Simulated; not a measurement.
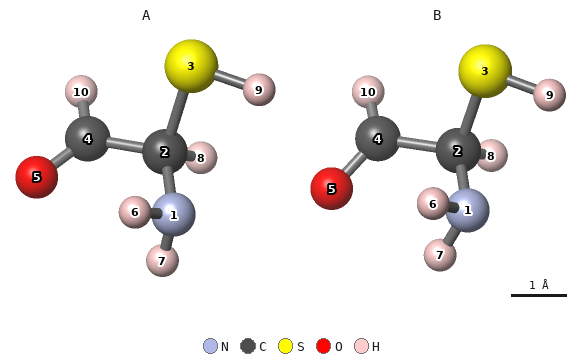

Two geometries of C2H5NOS, drawn at one scale. One is the start of a relaxation, the other its converged end. Style: ball-and-stick. Shown at a tilt.

These are results of RKS B3LYP-D4/6-31G* in the program, not measurements. Set-up: no spin polarisation; force threshold 0.015 eV/Å; at most 40 steps.

Which one is relaxed?

Structure A is the relaxed one. The run was meant to prepare an end point of a later path (torsion) calculation, from a guessed geometry; whether the relaxed structure still is that end point isn't judged here. The largest move after the best rigid fit is that of H7, 0.27 Å. Largest moves by element: H 0.27 Å, O 0.26 Å, S 0.11 Å, N 0.11 Å, C 0.07 Å. Some distances before and after: C2–S3 1.776 → 1.859 Å, C4–H10 1.031 → 1.111 Å, C4–O5 1.263 → 1.209 Å, N1–H6 1.068 → 1.020 Å. Among the angles between lasting bonds that change: H6–N1–H7 97.8° → 106.0°, C2–S3–H9 98.4° → 94.2°, N1–C2–S3 107.3° → 111.4°. After 13 accepted moves (15 points after the start) the energy has fallen by 11.4 kcal/mol. The largest force component goes from 5.4 to 0.01 eV/Å. The line search rejected the trial steps at points 3, 12 of the run, counted from 0. The run took 81 s on 1 thread of Arm Neoverse V1, with other jobs on the host, peak memory 0.18 GiB.
